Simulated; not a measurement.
# Band gap in an electric field: honeycomb AlN four layers, AA'

Runs of a honeycomb AlN four layers, AA', by PBE; each point is a run of its own.

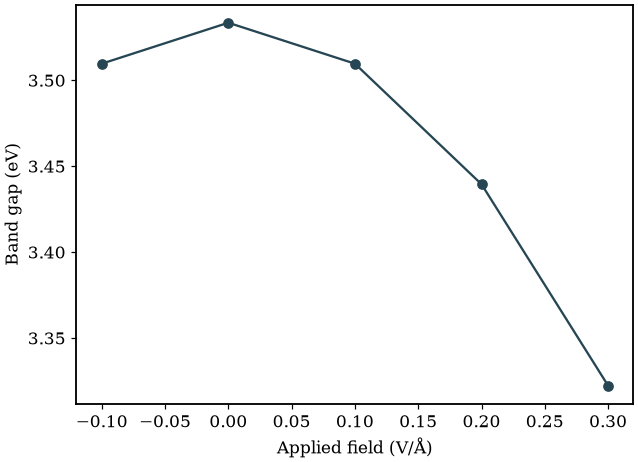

Without a field the gap is 3.53 eV; at 0.3 V/Å it is 3.32 eV.

```
Applied field (V/Å)  Band gap (eV)
               −0.1           3.51
                  0           3.53
                0.1           3.51
                0.2           3.44
                0.3           3.32
```

Unless a measurement is named, the values are calculated.

Measured cost of this study's runs, whether or not they are used above (PBE-D3(BJ), AlN, 8 atoms, k-mesh 18×18×1, cutoff 420 eV), all on 2 threads of Arm Neoverse V2, shared host:

| run | runs | wall time |
| --- | --- | --- |
| SCF, bands and DOS | 1 | 21 s |
| SCF and bands | 4 | 21 to 22 s each |
